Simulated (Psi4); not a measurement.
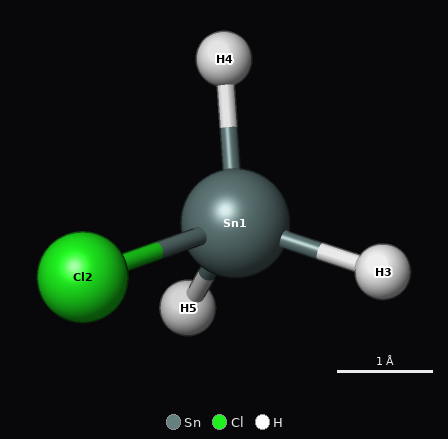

Figure 1. The structure (ball-and-stick view, seen at a tilt; atoms are numbered from 1 in the order of the input). Sticks mark near contacts. Bond lengths as drawn: Cl–Sn 2.43 Å and H–Sn 1.74 Å.

## Frequency calculation, with input and output: SnH3Cl (part 1 of 2)

The run: frequency calculation of SnH3Cl. Method and program: SVWN-RPA/3-21G, RKS (Psi4 1.11).

The run did not end well. The geometry was optimised with SVWN-RPA/3-21G.

What the program printed
```
Psi4 1.11 release

gradient() will perform analytic gradient computation.

   => Loading Basis Set <=

    Name: 3-21G
    Role: ORBITAL
    Keyword: BASIS

         ---------------------------------------------------------
                                   SCF
                              RKS Reference
                        1 Threads,   1525 MiB Core
         ---------------------------------------------------------

  ==> Geometry <==

    Molecular point group: c1
    Full point group: C1

    Geometry (in Angstrom), charge = 0, multiplicity = 1:

       Center              X                  Y                   Z               Mass
    ------------   -----------------  -----------------  -----------------  -----------------
         SN          -0.003157025471     0.004863611680    -0.529730956060   119.902201630000
         CL           0.011328974529    -0.017471388320     1.902607043940    34.968852682000
         H            1.674772974529     0.014146611680    -1.006926956060     1.007825032230
         H           -0.850381025471     1.462259611680    -0.979295956060     1.007825032230
         H           -0.841882025471    -1.448825388320    -1.006436956060     1.007825032230

  Running in c1 symmetry.

  Rotational constants: A =      1.97379  B =      0.10063  C =      0.10062 [cm^-1]
  Rotational constants: A =  59172.79316  B =   3016.67006  C =   3016.65498 [MHz]
  Nuclear repulsion =  239.008487937167558

  Charge       = 0
  Multiplicity = 1
  Electrons    = 70
  Nalpha       = 35
  Nbeta        = 35

  ==> Algorithm <==

  SCF Algorithm Type is DF.
  DIIS enabled.
  MOM disabled.
  Fractional occupation disabled.
  Guess Type is SAD.
  Energy threshold   = 1.00e-08
  Density threshold  = 1.00e-08
  Integral threshold = 1.00e-12

  ==> Primary Basis <==

  Basis Set: 3-21G
    Blend: 3-21G
    Number of shells: 26
    Number of basis functions: 52
    Number of Cartesian functions: 52
    Spherical Harmonics?: false
    Max angular momentum: 2

  ==> DFT Potential <==

   => LibXC <=

    Version 7.1.2

   => Composite Functional: SVWN <=

    Slater exchange
    Vosko, Wilk & Nusair (VWN5_RPA)

    Deriv               =              1
    GGA                 =          FALSE
    Meta                =          FALSE

    Exchange Hybrid     =          FALSE
    MP2 Hybrid          =          FALSE

   => Exchange Functionals <=

    1.0000         XC_LDA_X

   => Correlation Functionals <=

    1.0000   XC_LDA_C_VWN_RPA

   => LibXC Density Thresholds  <==

    XC_LDA_C_VWN_RPA:  1.00E-15
    XC_LDA_X:  1.00E-15

   => Molecular Quadrature <=

    Radial Scheme          =       TREUTLER
    Pruning Scheme         =           NONE
    Nuclear Scheme         =       TREUTLER

    Blocking Scheme        =         OCTREE
    BS radius alpha        =              1
    Pruning alpha          =              1
    Radial Points          =             75
    Spherical Points       =            302
    Total Points           =         107992
    Total Blocks           =            873
    Max Points             =            256
    Max Functions          =             50
    Weights Tolerance      =       1.00E-15

   => Loading Basis Set <=

    Name: (3-21G AUX)
    Role: JKFIT
    Keyword: DF_BASIS_SCF

  ==> Integral Setup <==

  DFHelper Memory: AOs need 0.013 GiB; user supplied 1.092 GiB.
  SCF_SUBTYPE=INCORE selected. In-core MEM_DF algorithm will be used.
  Using in-core AOs.

  ==> MemDFJK: Density-Fitted J/K Matrices <==

    J tasked:                   Yes
    K tasked:                    No
    wK tasked:                   No
    Memory [MiB]:              1117
    Algorithm:                 Core
    Schwarz Cutoff:           1E-12
    Mask sparsity (%):       5.7692
    Fitting Condition:        1E-10

   => Auxiliary Basis Set <=

  Basis Set: (3-21G AUX)
    Blend: DEF2-UNIVERSAL-JKFIT
    Number of shells: 102
    Number of basis functions: 524
    Number of Cartesian functions: 524
    Spherical Harmonics?: false
    Max angular momentum: 5

  Cached 100.0% of DFT collocation blocks in 0.026 [GiB].

  Minimum eigenvalue in the overlap matrix is 1.2678850280E-03.
  Reciprocal condition number of the overlap matrix is 2.9804863394E-04.
    Using symmetric orthogonalization.

  ==> Pre-Iterations <==

  SCF Guess: Superposition of Atomic Densities via on-the-fly atomic UHF (no occupation information).

   -------------------------
    Irrep   Nso     Nmo
   -------------------------
     A         52      52
   -------------------------
    Total      52      52
   -------------------------

  ==> Iterations <==

                           Total Energy        Delta E     RMS |[F,P]|

   @DF-RKS iter SAD: -6526.06634463336832   -6.52607e+03   0.00000e+00
   @DF-RKS iter   1: -6528.71613695203359   -2.64979e+00   1.32474e-02 DIIS/ADIIS
   @DF-RKS iter   2: -6528.82617987195317   -1.10043e-01   8.96246e-03 DIIS/ADIIS
   @DF-RKS iter   3: -6529.00387581502855   -1.77696e-01   1.39305e-03 DIIS/ADIIS
   @DF-RKS iter   4: -6529.00851405319827   -4.63824e-03   4.44828e-04 DIIS/ADIIS
   @DF-RKS iter   5: -6529.00879622124194   -2.82168e-04   2.61865e-04 DIIS/ADIIS
   @DF-RKS iter   6: -6529.00893421683668   -1.37996e-04   1.52396e-05 DIIS
   @DF-RKS iter   7: -6529.00893502260897   -8.05772e-07   8.66585e-07 DIIS
   @DF-RKS iter   8: -6529.00893502466261   -2.05364e-09   4.77764e-08 DIIS
   @DF-RKS iter   9: -6529.00893502466624   -3.63798e-12   1.47983e-08 DIIS
   @DF-RKS iter  10: -6529.00893502467170   -5.45697e-12   3.06422e-09 DIIS
  Energy and wave function converged.

  ==> Post-Iterations <==

   Electrons on quadrature grid:
      Ntotal   =   70.0000044224 ; deviation = 4.422e-06

    Orbital Energies [Eh]
    ---------------------

    Doubly Occupied:

       1A   -1070.319886     2A   -153.875430     3A   -146.687293
       4A   -146.685943     5A   -146.685941     6A    -99.586615
       7A    -30.138333     8A    -25.936486     9A    -25.933991
      10A    -25.933990    11A    -17.070598    12A    -17.068907
      13A    -17.068899    14A    -17.067557    15A    -17.067501
      16A     -9.055377    17A     -6.929802    18A     -6.919381
      19A     -6.919381    20A     -4.761728    21A     -3.319250
      22A     -3.314282    23A     -3.314282    24A     -0.970337
      25A     -0.965799    26A     -0.965692    27A     -0.960615
      28A     -0.960449    29A     -0.732756    30A     -0.501206
      31A     -0.344495    32A     -0.344491    33A     -0.339530
      34A     -0.277944    35A     -0.277938

    Virtual:

      36A     -0.099498    37A     -0.042660    38A     -0.000612
      39A     -0.000602    40A      0.128759    41A      0.148605
      42A      0.148607    43A      0.165918    44A      0.507698
      45A      0.558472    46A      0.558489    47A      0.675977
      48A      0.975065    49A      0.975081    50A      1.013879
      51A      2.375039    52A    196.725398

    Final Occupation by Irrep:
              A
    DOCC [    35 ]
    NA   [    35 ]
    NB   [    35 ]

  @DF-RKS Final Energy: -6529.00893502467170

   => Energetics <=

    Nuclear Repulsion Energy =            239.0084879371675584
    One-Electron Energy =               -9391.9309522235562326
    Two-Electron Energy =                2809.2630237699013378
    DFT Exchange-Correlation Energy =    -185.3494945081848471
    Empirical Dispersion Energy =           0.0000000000000000
    VV10 Nonlocal Energy =                  0.0000000000000000
    Total Energy =                      -6529.0089350246717004

Computation Completed

Properties will be evaluated at   0.000000,   0.000000,   0.000000 [a0]

Properties computed using the SCF density matrix

 Multipole Moments:

 ------------------------------------------------------------------------------------
     Multipole            Electronic (a.u.)      Nuclear  (a.u.)        Total (a.u.)
 ------------------------------------------------------------------------------------

 L = 1.  Multiply by 2.5417464519 to convert [e a0] to [Debye]
 Dipole X            :         -0.0409821            0.0326001           -0.0083820
 Dipole Y            :          0.0624368           -0.0496094            0.0128274
 Dipole Z            :         -6.8141359            5.4142771           -1.3998588
 Magnitude           :                                                    1.3999427

 ------------------------------------------------------------------------------------

	total time  =          1 seconds =       0.02 minutes

         ------------------------------------------------------------
                                   SCF GRAD
         ------------------------------------------------------------

  ==> Geometry <==

    Molecular point group: c1
    Full point group: C1

    Geometry (in Angstrom), charge = 0, multiplicity = 1:

       Center              X                  Y                   Z               Mass
    ------------   -----------------  -----------------  -----------------  -----------------
         SN          -0.003157025471     0.004863611680    -0.529730956060   119.902201630000
         CL           0.011328974529    -0.017471388320     1.902607043940    34.968852682000
         H            1.674772974529     0.014146611680    -1.006926956060     1.007825032230
         H           -0.850381025471     1.462259611680    -0.979295956060     1.007825032230
         H           -0.841882025471    -1.448825388320    -1.006436956060     1.007825032230

  Nuclear repulsion =  239.008487937167558

  ==> Basis Set <==

  Basis Set: 3-21G
    Blend: 3-21G
    Number of shells: 26
    Number of basis functions: 52
    Number of Cartesian functions: 52
    Spherical Harmonics?: false
    Max angular momentum: 2

  ==> DFJKGrad: Density-Fitted SCF Gradients <==

    Gradient:                    1
    J tasked:                  Yes
    K tasked:                   No
    wK tasked:                  No
    Integrals threads:           1
    Memory [MiB]:             1144
    Schwarz Cutoff:          1E-12
    Fitting Condition:       1E-10

   => Auxiliary Basis Set <=

  Basis Set: (3-21G AUX)
    Blend: DEF2-UNIVERSAL-JKFIT
    Number of shells: 102
    Number of basis functions: 524
    Number of Cartesian functions: 524
    Spherical Harmonics?: false
    Max angular momentum: 5

  ==> DFT Potential <==

   => LibXC <=

    Version 7.1.2

   => Composite Functional: SVWN <=

    Slater exchange
    Vosko, Wilk & Nusair (VWN5_RPA)

    Deriv               =              1
    GGA                 =          FALSE
    Meta                =          FALSE

    Exchange Hybrid     =          FALSE
    MP2 Hybrid          =          FALSE

   => Exchange Functionals <=

    1.0000         XC_LDA_X

   => Correlation Functionals <=

    1.0000   XC_LDA_C_VWN_RPA

   => LibXC Density Thresholds  <==

    XC_LDA_C_VWN_RPA:  1.00E-15
    XC_LDA_X:  1.00E-15

   => Molecular Quadrature <=

    Radial Scheme          =       TREUTLER
    Pruning Scheme         =           NONE
    Nuclear Scheme         =       TREUTLER

    Blocking Scheme        =         OCTREE
    BS radius alpha        =              1
    Pruning alpha          =              1
    Radial Points          =             75
    Spherical Points       =            302
    Total Points           =         107992
    Total Blocks           =            873
    Max Points             =            256
    Max Functions          =             50
    Weights Tolerance      =       1.00E-15

  -Total Gradient:
     Atom            X                  Y                   Z
    ------   -----------------  -----------------  -----------------
       1        0.000017600131    -0.000002343498     0.000007860021
       2        0.000007748027     0.000001992277     0.000051984176
       3       -0.000011072834    -0.000001080728    -0.000018773319
       4        0.000003041369     0.000012458068    -0.000048812379
       5        0.000011457909    -0.000010714425    -0.000030602130

	total time  =          1 seconds =       0.02 minutes

  Based on options and gradient (rms=2.21E-05), recommend projecting translations and projecting rotations.
hessian() will perform analytic frequency computation.
```

Time and hardware: the Psi4 run behind this (5 atoms in its input) lasted 3.3 s of wall time on one thread of Intel Xeon 6975P-C (Granite Rapids). Command: `psi4 -n 1 clh3sn.in clh3sn.out`. The host was shared with other jobs, which can slow a run.
